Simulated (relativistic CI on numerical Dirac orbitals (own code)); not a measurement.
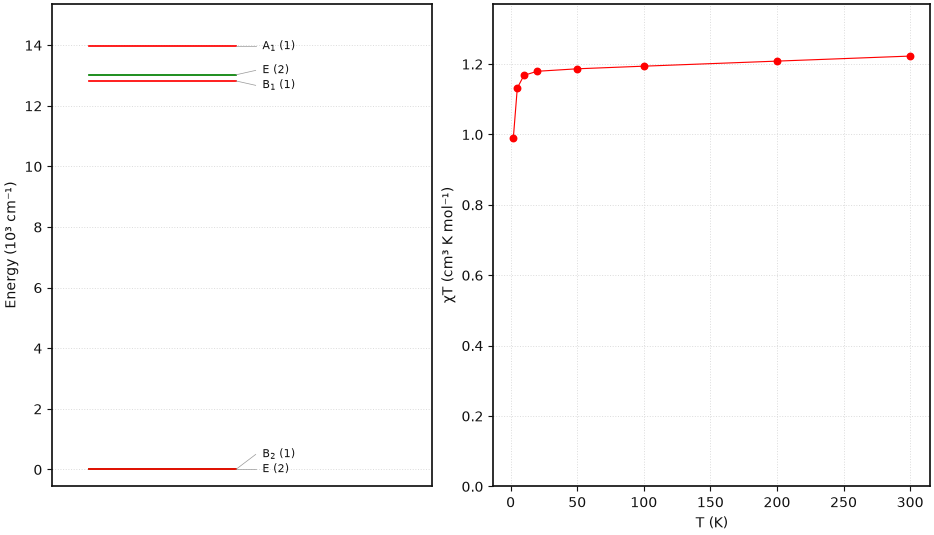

Ni²⁺ (3d⁸) in a field of D4h symmetry with 10Dq = 13,000, Ds = −680, Dt = −290 cm⁻¹. Labels give the double-group representation and, in brackets, the degeneracy; the lowest 5 of 35 levels are drawn. Level of the calculation: Dirac CI, KLI exchange-only orbitals, Breit term, model QED, valence Slater integrals scaled by 0.8. One open-shell configuration in a parametric field without covalency; powder susceptibility by Van Vleck's formula.

Describe the ground state and the magnetism.

Answer. The free ion's lowest level is ³F₄. The ground level is E, a doublet, with total spin S = 1.00 (from expectation values). The next level lies at 3.5 cm⁻¹ (B₂). The field lowers the ground state by 16,700 cm⁻¹ against the free ion. χT is 0.989 cm³ K mol⁻¹ at 2 K, 1.19 at 50 K and 1.22 at 300 K, an effective moment of 3.13 μB at room temperature.

Caveat: the configuration is the one typed, which at low charge need not be the free ion's ground configuration.
